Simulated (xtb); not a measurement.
**Energy and gradient calculation, with input and output: ZnB$_{2}$H$_{2}$O**

The run: energy and gradient calculation of ZnB$_{2}$H$_{2}$O, SMILES [BH]1O[BH][Zn]1. Method and program: GFN2-xTB (xtb 6.7.1 later snapshot).

The geometry was optimised with GFN2-xTB.

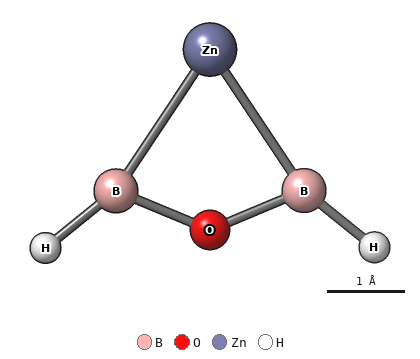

Figure 1. The structure (ball-and-stick view, seen on its broad side). Sticks mark near contacts.

## Key numbers

| quantity | value |
| --- | --- |
| outcome | converged |
| electrons treated | 16 |
| total energy | −8.075601 hartree |
| dispersion energy | −0.002701 hartree |
| basis functions | 18 |
| largest force | 0.026 eV/Å |
| HOMO | −8.27 eV |
| LUMO | −6.59 eV |
| dipole moment | 0.06 D |
| hardware | 1 thread of Arm Neoverse V1, 24 GiB of memory available, shared host |
| peak memory | 0.074 GiB |

## Remarks

Settings chosen away from the usual ones: method = gfn2-xtb; task = gradient; x = {"accuracy": 1000}; geo = {"prev": "A"}. These settings are looser than, or depart from, a standard set-up, so the numbers are not reference values for this system.

## Input (start.xyz)
```
6

B     -0.62190     0.55298    -0.89469
O      0.22700     0.40412     0.11405
B      0.61231    -0.61867     0.86624
Zn    -0.83780    -1.60274    -0.47492
H     -0.74804     1.62478    -1.36842
H      1.41052    -0.42437     1.71135
```

Run as:
```bash
xtb start.xyz -u 0 --gfn2 --acc 1000 --grad > out.txt
```

## Output
```
* xtb version 6.7.1
   ID    Z sym.   atoms
    1    5 B      1, 3
    2    8 O      2
    3   30 Zn     4
    4    1 H      5, 6

           -------------------------------------------------
          |                Calculation Setup                |
           -------------------------------------------------

          program call               : xtb start.xyz -u 0 --gfn2 --acc 1000 --grad
          coordinate file            : start.xyz
          omp threads                :                     1

           -------------------------------------------------
          |                 G F N 2 - x T B                 |
           -------------------------------------------------

      * Hamiltonian:
        H0-scaling (s, p, d)           1.850000    2.230000    2.230000
        zeta-weighting                 0.500000
      * Dispersion:
        s8                             2.700000
        a1                             0.520000
        a2                             5.000000
        s9                             5.000000
      * Repulsion:
        kExp                           1.500000    1.000000
        rExp                           1.000000
      * Coulomb:
        alpha                          2.000000
        third order                    shell-resolved
        anisotropic                    true
        a3                             3.000000
        a5                             4.000000
        cn-shift                       1.200000
        cn-exp                         4.000000
        max-rad                        5.000000

          ...................................................
          :                      SETUP                      :
          :.................................................:
          :  # basis functions                  18          :
          :  # atomic orbitals                  18          :
          :  # shells                           10          :
          :  # electrons                        16          :
          :  max. iterations                   250          :
          :  Hamiltonian                  GFN2-xTB          :
          :  restarted?                      false          :
          :  GBSA solvation                  false          :
          :  PC potential                    false          :
          :  electronic temp.          300.0000000     K    :
          :  accuracy                 1000.0000000          :
          :  -> integral cutoff          0.2000000E+02      :
          :  -> integral neglect         0.1000000E-04      :
          :  -> SCF convergence          0.1000000E-02 Eh   :
          :  -> wf. convergence          0.1000000E+00 e    :
          :  Broyden damping             0.4000000          :
          :  net charge                          0          :
          :  unpaired electrons                  0          :
          ...................................................

 iter      E             dE          RMSdq      gap      omega  full diag
   1     -7.3410977 -0.734110E+01  0.252E+01    1.94       0.0  T
   2     -6.3413073  0.999790E+00  0.157E+01    0.31       1.0  T
   3     -7.6241793 -0.128287E+01  0.132E+01    2.39       1.0  T
   4     -8.1125464 -0.488367E+00  0.591E+00    1.65       1.0  T
   5     -8.0998414  0.127050E-01  0.649E+00    1.69       1.0  T
   6     -8.1023325 -0.249111E-02  0.572E+00    1.71       1.0  T
   7     -8.1329282 -0.305957E-01  0.597E-01    1.72       1.0  T
   8     -8.1341481 -0.121995E-02  0.309E-01    1.69       1.0  T
   9     -8.1340039  0.144228E-03  0.237E-01    1.69       1.0  T
  10     -8.1341708 -0.166935E-03  0.182E-01    1.69       1.0  T

   *** convergence criteria satisfied after 10 iterations ***

         #    Occupation            Energy/Eh            Energy/eV
      -------------------------------------------------------------
         1        2.0000           -0.6785813             -18.4651
         2        2.0000           -0.5706079             -15.5270
         3        2.0000           -0.5183631             -14.1054
         4        2.0000           -0.5067722             -13.7900
         5        2.0000           -0.4580297             -12.4636
         6        2.0000           -0.4384746             -11.9315
         7        2.0000           -0.3532944              -9.6136
         8        2.0000           -0.3040691              -8.2741 (HOMO)
         9                         -0.2421427              -6.5890 (LUMO)
        10                         -0.1964984              -5.3470
        11                         -0.1600756              -4.3559
        12                         -0.0332103              -0.9037
        13                          0.1265334               3.4432
       ...                                ...                  ...
        18                          0.6823263              18.5670
      -------------------------------------------------------------
                  HL-Gap            0.0619264 Eh            1.6851 eV
             Fermi-level           -0.2731059 Eh           -7.4316 eV

 SCC (total)                   0 d,  0 h,  0 min,  0.002 sec
 SCC setup                      ...        0 min,  0.000 sec (  2.268%)
 Dispersion                     ...        0 min,  0.000 sec (  1.065%)
 classical contributions        ...        0 min,  0.000 sec (  0.215%)
 integral evaluation            ...        0 min,  0.000 sec ( 12.733%)
 iterations                     ...        0 min,  0.001 sec ( 57.823%)
 molecular gradient             ...        0 min,  0.000 sec ( 21.129%)
 printout                       ...        0 min,  0.000 sec (  4.207%)

         :::::::::::::::::::::::::::::::::::::::::::::::::::::
         ::                     SUMMARY                     ::
         :::::::::::::::::::::::::::::::::::::::::::::::::::::
         :: total energy              -8.075600998083 Eh    ::
         :: gradient norm              0.000904252620 Eh/a0 ::
         :: HOMO-LUMO gap              1.685102765693 eV    ::
         ::.................................................::
         :: SCC energy                -8.134170564437 Eh    ::
         :: -> isotropic ES            0.052838134653 Eh    ::
         :: -> anisotropic ES         -0.002106678821 Eh    ::
         :: -> anisotropic XC         -0.002691261863 Eh    ::
         :: -> dispersion             -0.002700962822 Eh    ::
         :: repulsion energy           0.058569566354 Eh    ::
         :: add. restraining           0.000000000000 Eh    ::
         :: total charge              -0.000000000000 e     ::
         :::::::::::::::::::::::::::::::::::::::::::::::::::::

           -------------------------------------------------
          |                Property Printout                |
           -------------------------------------------------

    * Orbital Energies and Occupations

         #    Occupation            Energy/Eh            Energy/eV
      -------------------------------------------------------------
         1        2.0000           -0.6785813             -18.4651
         2        2.0000           -0.5706079             -15.5270
         3        2.0000           -0.5183631             -14.1054
         4        2.0000           -0.5067722             -13.7900
         5        2.0000           -0.4580297             -12.4636
         6        2.0000           -0.4384746             -11.9315
         7        2.0000           -0.3532944              -9.6136
         8        2.0000           -0.3040691              -8.2741 (HOMO)
         9                         -0.2421427              -6.5890 (LUMO)
        10                         -0.1964984              -5.3470
        11                         -0.1600756              -4.3559
        12                         -0.0332103              -0.9037
        13                          0.1265334               3.4432
        14                          0.2487544               6.7690
        15                          0.3508509               9.5471
        16                          0.3599773               9.7955
        17                          0.6609571              17.9856
        18                          0.6823263              18.5670
      -------------------------------------------------------------
                  HL-Gap            0.0619264 Eh            1.6851 eV
             Fermi-level           -0.2731059 Eh           -7.4316 eV

     #   Z          covCN         q      C6AA      α(0)
     1   5          2.557     0.236    18.797     7.431
     2   8          1.874    -0.330    19.489     5.962
     3   5          2.557     0.236    18.796     7.431
     4  30          1.923     0.094   124.336    21.782
     5   1          0.936    -0.119     6.260     3.912
     6   1          0.936    -0.119     6.260     3.912

 Mol. C6AA /au·bohr⁶  :        842.125711
 Mol. C8AA /au·bohr⁸  :      35792.978615
 Mol. α(0) /au        :         50.429043

Wiberg/Mayer (AO) data.
largest (>0.10) Wiberg bond orders for each atom

 ---------------------------------------------------------------------------
     #   Z sym  total        # sym  WBO       # sym  WBO       # sym  WBO
 ---------------------------------------------------------------------------
     1   5      3.056 --     2      1.190     5      0.936     4      0.578
                             3      0.326
     2   8      2.519 --     3      1.192     1      1.190     4      0.133
     3   5      3.057 --     2      1.192     6      0.937     4      0.577
                             1      0.326
     4  30      1.330 --     1      0.578     3      0.577     2      0.133
     5   1      0.985 --     1      0.936
     6   1      0.986 --     3      0.937
 ---------------------------------------------------------------------------

Topologies differ in total number of bonds
Writing topology from bond orders to xtbtopo.mol

molecular dipole:
                 x           y           z       tot (Debye)
 q only:       -0.443      -0.836      -0.245
   full:        0.011       0.020       0.006       0.059
molecular quadrupole (traceless):
                xx          xy          yy          xz          yz          zz
 q only:        0.042       0.754       0.522      -0.655       0.873      -0.563
  q+dip:        0.386       0.934       0.333      -1.617       1.435      -0.719
   full:        1.655       0.211      -1.337      -4.648       2.407      -0.318

           -------------------------------------------------
          | TOTAL ENERGY               -8.075600998083 Eh   |
          | GRADIENT NORM               0.000904252620 Eh/α |
          | HOMO-LUMO GAP               1.685102765693 eV   |
           -------------------------------------------------

------------------------------------------------------------------------
------------------------------------------------------------------------
 total:
 *  cpu-time:     0 d,  0 h,  0 min,  0.009 sec
 * ratio c/w:     1.000 speedup
 SCF:
 *  cpu-time:     0 d,  0 h,  0 min,  0.002 sec
 * ratio c/w:     1.000 speedup
```

## Standard error
```
normal termination of xtb
```
